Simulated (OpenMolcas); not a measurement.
# PF3 (SMILES FP(F)F): a chain of runs

Wanted: a single-point energy (UHF/STO-3G), then a single-point energy (CASSCF(2,2)/STO-3G), then the energy (CASPT2(2,2)/STO-3G), then the energy (SC-NEVPT2(2,2)/STO-3G), then a single-point energy (MRCI(2,2)/STO-3G) of PF3. 

The results are computed with OpenMolcas 26.06.

3 further runs of the same task are left out: 3 that didn't finish.

## 1. Starting point

PF3: 4 atoms, total charge 0, spin state singlet. SMILES: `FP(F)F`. The P2–F3 distance was set to 3.143 Å, away from the relaxed value. At this shape a bond of the SMILES string is far longer than usual.

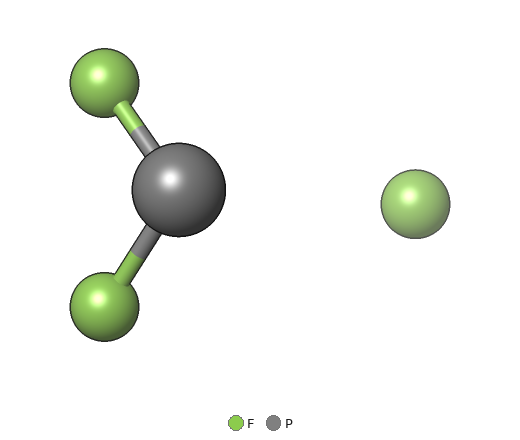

Viewed from a chosen angle; fluorine green, phosphorus grey.

## 2. The energy at UHF/STO-3G (run 1)

coord.xyz

```xyz
4

F      1.598813     0.347917     1.803715
P      0.466913     1.325717     1.321515
F     -1.061900    -0.696500    -0.536900
F      1.289413     2.056317     0.199215
```

step1.input

```
* F3P Hartree-Fock

&GATEWAY
  BASLIB=$CurrDir
  COORD=coord.xyz
  BASIS=STO-3G
  GROUP=NoSym

&SEWARD

&SCF
  UHF
  SCRAMBLE=0.25
  PRORBITALS=1 1
```

The basis set STO-3G is read from a file made from the Basis Set Exchange's data (not shown).

On the command line:

```console
export MOLCAS_MEM=1860
pymolcas step1.input > step1.log
```

What it wrote:

```text
--- Start Module: gateway ---
[...]
--- Stop Module: gateway /rc=_RC_ALL_IS_WELL_ ---
--- Start Module: seward ---
[...]
      Basis functions           24
--- Stop Module: seward /rc=_RC_ALL_IS_WELL_ ---
--- Start Module: scf ---
[...]
       Convergence after  49 Iterations
[...]
::    Total SCF energy                               -630.9455607901
[...]
      Total spin, S                                     0.6184416812
[...]
      Total electronic charge=   42.000000
      Total            charge=   -0.000000
[...]
      Dipole Moment (debye):
      Origin of the operator (angstrom)=    0.5588    0.8356    0.7819
                   X= -9.3755E-01               Y=  1.2631E-01               Z=  3.1427E-01           Total=  9.9686E-01
      Quadrupole Moment (debye*angstrom):
[...]
--- Stop Module: scf /rc=_RC_ALL_IS_WELL_ ---
[...]
```

Run time: 2.3 s. Hardware: 1 thread of Arm Neoverse V2, shared host; peak memory 0.37 GiB.

## 3. The energy at CASSCF(2,2)/STO-3G (run 2)

coord.xyz is that of step 2.

step2.inp

```
&GATEWAY
  BasLib = $CurrDir
  Coord = coord.xyz
  Basis = STO-3G
  Group = NoSym

&SEWARD

&RASSCF
  FileOrb = $CurrDir/step1.UnaOrb
  Spin = 1
  Nactel = 2 0 0
  Inactive = 20
  Ras2 = 2
  OrbListing = Nothing
  OrbAppear = Compact
```

The basis set STO-3G is read from a file made from the Basis Set Exchange's data (not shown).

On the command line:

```console
export MOLCAS_MEM=1860
pymolcas step2.inp > step2.log
```

What it wrote:

```text
--- Start Module: gateway ---
[...]
--- Stop Module: gateway /rc=_RC_ALL_IS_WELL_ ---
--- Start Module: seward ---
[...]
      Basis functions           24
--- Stop Module: seward /rc=_RC_ALL_IS_WELL_ ---
--- Start Module: rasscf ---
[...]
      Number of active orbitals                  2
[...]
      Spin quantum number                      0.0
[...]
      Active orbitals                            2
[...]
      Number of CSFs                             3
[...]
      Number of root(s) required                 1
[...]
      Convergence after 18 iterations
[...]
      printout of CI-coefficients larger than  0.05 for root  1
      energy=    -630.945332
      conf/sym  11     Coeff  Weight
             1  20  -0.74704 0.55806
             3  02   0.66478 0.44194
      Natural orbitals and occupation numbers for root  1
      sym 1:   1.116125   0.883875
      ************************************************************************************************************************
      *                                                    Final results                                                     *
[...]
::    RASSCF root number  1 Total energy:   -630.94533175
[...]
      Total electronic charge=   42.000000
      Total            charge=   -0.000000
[...]
      Dipole Moment (debye):
      Origin of the operator (angstrom)=    0.5588    0.8356    0.7819
                   X= -9.3063E-01               Y=  1.3986E-01               Z=  3.2842E-01           Total=  9.9674E-01
      Quadrupole Moment (debye*angstrom):
[...]
--- Stop Module: rasscf /rc=_RC_ALL_IS_WELL_ ---
[...]
```

It took 1.7 s on 1 thread of Arm Neoverse V2, shared host; peak memory 0.37 GiB.

## 4. The energy at CASPT2(2,2)/STO-3G (run 3)

coord.xyz is that of step 3.

step3.inp

```
>>> EXPORT MOLCAS_PRINT=2
&GATEWAY
BasLib
$CurrDir
Coord
coord.xyz
Basis
STO-3G
Group
NoSym
&SEWARD
&RASSCF
FileOrb
$CurrDir/step2.RasOrb
Spin
1
Nactel
2 0 0
Inactive
20
Ras2
2
OrbListing
Nothing
OrbAppear
Compact
&CASPT2
Imaginary
0.1
Frozen
8
```

The basis set STO-3G is read from a file made from the Basis Set Exchange's data (not shown).

On the command line:

```console
export MOLCAS_MEM=1860
pymolcas step3.inp > step3.log
```

What it wrote:

```text
--- Start Module: gateway ---
[...]
--- Stop Module: gateway /rc=_RC_ALL_IS_WELL_ ---
[...]
      Basis functions           24
[...]
--- Start Module: rasscf ---
[...]
      Number of active orbitals                  2
[...]
      Spin quantum number                      0.0
[...]
      Active orbitals                            2
[...]
      Number of CSFs                             3
[...]
      Number of root(s) required                 1
[...]
      Convergence after  4 iterations
[...]
      printout of CI-coefficients larger than  0.05 for root  1
      energy=    -630.945332
      conf/sym  11     Coeff  Weight
             1  20  -0.74704 0.55806
             3  02   0.66478 0.44194
      Natural orbitals and occupation numbers for root  1
      sym 1:   1.116125   0.883875
      ************************************************************************************************************************
      *                                                    Final results                                                     *
[...]
::    RASSCF root number  1 Total energy:   -630.94533175
[...]
      Total electronic charge=   42.000000
      Total            charge=   -0.000000
[...]
      Dipole Moment (debye):
      Origin of the operator (angstrom)=    0.5588    0.8356    0.7819
                   X= -9.3063E-01               Y=  1.3985E-01               Z=  3.2841E-01           Total=  9.9674E-01
      Quadrupole Moment (debye*angstrom):
[...]
--- Stop Module: rasscf /rc=_RC_ALL_IS_WELL_ ---
--- Start Module: caspt2 ---
[...]
 ###    WARNING: User changed nr of frozen orbitals.                         ###
 ###############################################################################
[...]
      E2 (Variational):          -0.0583262008
      Total energy:            -631.0036579515
[...]
      Reference weight:           0.97031
[...]
::    CASPT2 Root  1     Total energy:   -631.00365795
[...]
--- Stop Module: caspt2 /rc=_RC_ALL_IS_WELL_ ---
[...]
```

Wall time 1.5 s (1 thread of Arm Neoverse V2, shared host); peak memory 0.37 GiB.

## 5. The energy at SC-NEVPT2(2,2)/STO-3G (run 4)

coord.xyz is that of step 4.

step4.inp

```
* F3P NEVPT2

&GATEWAY
  BasLib
  $CurrDir
  Coord
  coord.xyz
  Basis
  STO-3G
  Group
  NoSym

&SEWARD

&RASSCF
  FileOrb
  $CurrDir/step2.RasOrb
  Spin
  1
  Nactel
  2 0 0
  Inactive
  20
  Ras2
  2
  OrbListing
  Nothing
  OrbAppear
  Compact

&CASPT2
  SC-NEVPT2
  Frozen
  8
```

The basis set STO-3G is read from a file made from the Basis Set Exchange's data (not shown).

On the command line:

```console
export MOLCAS_MEM=1860
pymolcas step4.inp > step4.log
```

What it wrote:

```text
--- Start Module: gateway ---
[...]
--- Stop Module: gateway /rc=_RC_ALL_IS_WELL_ ---
[...]
      Basis functions           24
[...]
--- Start Module: rasscf ---
[...]
      Number of active orbitals                  2
[...]
      Spin quantum number                      0.0
[...]
      Active orbitals                            2
[...]
      Number of CSFs                             3
[...]
      Number of root(s) required                 1
[...]
      Convergence after  4 iterations
[...]
      printout of CI-coefficients larger than  0.05 for root  1
      energy=    -630.945332
      conf/sym  11     Coeff  Weight
             1  20  -0.74704 0.55806
             3  02   0.66478 0.44194
      Natural orbitals and occupation numbers for root  1
      sym 1:   1.116125   0.883875
      ************************************************************************************************************************
      *                                                    Final results                                                     *
[...]
::    RASSCF root number  1 Total energy:   -630.94533175
[...]
      Total electronic charge=   42.000000
      Total            charge=   -0.000000
[...]
      Dipole Moment (debye):
      Origin of the operator (angstrom)=    0.5588    0.8356    0.7819
                   X= -9.3063E-01               Y=  1.3985E-01               Z=  3.2841E-01           Total=  9.9674E-01
      Quadrupole Moment (debye*angstrom):
[...]
--- Stop Module: rasscf /rc=_RC_ALL_IS_WELL_ ---
--- Start Module: caspt2 ---
[...]
 ###    WARNING: User changed nr of frozen orbitals.                         ###
 ###############################################################################
[...]
      E2 (Variational):          -0.0574264001
[...]
      E2 (Variational):          -0.0574239706
      Total energy:            -631.0027557213
[...]
      Reference weight:           0.97111
[...]
::    SC-NEVPT2 Root  1     Total energy:   -631.00275572
[...]
--- Stop Module: caspt2 /rc=_RC_ALL_IS_WELL_ ---
[...]
```

Run time: 1.6 s. Hardware: 1 thread of Arm Neoverse V2, shared host; peak memory 0.37 GiB.

## 6. A single-point energy at MRCI(2,2)/STO-3G (run 5)

coord.xyz is that of step 5.

step5.input

```
&GATEWAY
BasLib=$CurrDir
Coord=coord.xyz
Basis=STO-3G
Group=NoSym
&SEWARD
&RASSCF
FileOrb=$CurrDir/step2.RasOrb
Spin=1
Nactel=2 0 0
Inactive=20
Ras2=2
OrbListing=Nothing
OrbAppear=Compact
&MOTRA
LumOrb
Frozen=8
&GUGA
Electrons=26
Spin=1
Inactive=12
Active=2
CIAll=1
&MRCI
SDCI
```

The basis set STO-3G is read from a file made from the Basis Set Exchange's data (not shown).

On the command line:

```console
export MOLCAS_MEM=1860
pymolcas step5.input > step5.log
```

What it wrote:

```text
--- Start Module: gateway ---
[...]
--- Stop Module: gateway /rc=_RC_ALL_IS_WELL_ ---
[...]
      Basis functions           24
[...]
      Number of active orbitals                  2
[...]
      Spin quantum number                      0.0
[...]
      Active orbitals                            2
[...]
      Number of CSFs                             3
[...]
      Number of root(s) required                 1
[...]
      Convergence after  4 iterations
[...]
      printout of CI-coefficients larger than  0.05 for root  1
      energy=    -630.945332
      conf/sym  11     Coeff  Weight
             1  20  -0.74704 0.55806
             3  02   0.66478 0.44194
      Natural orbitals and occupation numbers for root  1
      sym 1:   1.116125   0.883875
      ************************************************************************************************************************
      *                                                    Final results                                                     *
[...]
::    RASSCF root number  1 Total energy:   -630.94533175
[...]
      Dipole Moment (debye):
      Origin of the operator (angstrom)=    0.5588    0.8356    0.7819
                   X= -9.3063E-01               Y=  1.3985E-01               Z=  3.2841E-01           Total=  9.9674E-01
      Quadrupole Moment (debye*angstrom):
[...]
      *** WARNING: Default frozen orbitals is overwritten by user input.
      *** Default values:   8
[...]
--- Start Module: guga ---
[...]
--- Stop Module: guga /rc=_RC_ALL_IS_WELL_ ---
--- Start Module: mrci ---
[...]
       (But an ACPF correction will be computed)
       USE THE DEFAULT ACPF G-VALUE GFAC=   7.6923076923076927E-002
[...]
                      CI ENERGY:  -631.01728031
[...]
                ACPF CORRECTION:    -0.00380786
[...]
      Total electronic charge=   42.000000
      Total            charge=   -0.000000
[...]
     ACPF CORRECTION:     -0.00380786
[...]
  CI State   1     Total energy:   -631.01728031     QDav:     -0.00414346     QACPF:     -0.00380786
[...]
--- Stop Module: mrci /rc=_RC_ALL_IS_WELL_ ---
[...]
```

It took 1.9 s on 1 thread of Arm Neoverse V2, shared host; peak memory 0.37 GiB.

## 7. What came out

| quantity | value |
| --- | --- |
| run 1, UHF/STO-3G: total energy | -630.94556 Eh |
| run 1, UHF/STO-3G: dipole moment | 1.00 D |
| run 1, UHF/STO-3G: HOMO energy | -6.21 eV |
| run 1, UHF/STO-3G: LUMO energy | 6.69 eV |
| run 1, UHF/STO-3G: HOMO–LUMO gap | 12.90 eV |
| run 1, UHF/STO-3G: ⟨S²⟩ | 1.001 |
| run 2, CASSCF(2,2)/STO-3G: total energy | -630.94533 Eh |
| run 2, CASSCF(2,2)/STO-3G: dipole moment (CASSCF density) | 1.00 D |
| run 3, CASPT2(2,2)/STO-3G: total energy | -631.00366 Eh |
| run 3, CASPT2(2,2)/STO-3G: dipole moment (CASSCF density) | 1.00 D |
| run 4, SC-NEVPT2(2,2)/STO-3G: total energy | -631.00276 Eh |
| run 4, SC-NEVPT2(2,2)/STO-3G: dipole moment (CASSCF density) | 1.00 D |
| run 5, MRCI(2,2)/STO-3G: total energy | -631.01728 Eh |
| run 5, MRCI(2,2)/STO-3G: dipole moment (CASSCF density) | 1.00 D |

In words: ⟨S²⟩ (run 1, UHF/STO-3G) is 1.00 where a pure singlet has 0.00: the reference is spin-contaminated. Mulliken charges (run 1, UHF/STO-3G) run from -0.31 on F1 to +0.61 on P2; they depend strongly on the basis. Mulliken charges (run 3, CASPT2(2,2)/STO-3G) of the CASSCF density run from -0.31 on F1 to +0.61 on P2. Mulliken charges (run 5, MRCI(2,2)/STO-3G) of the CASSCF density run from -0.31 on F1 to +0.61 on P2; they depend strongly on the basis.
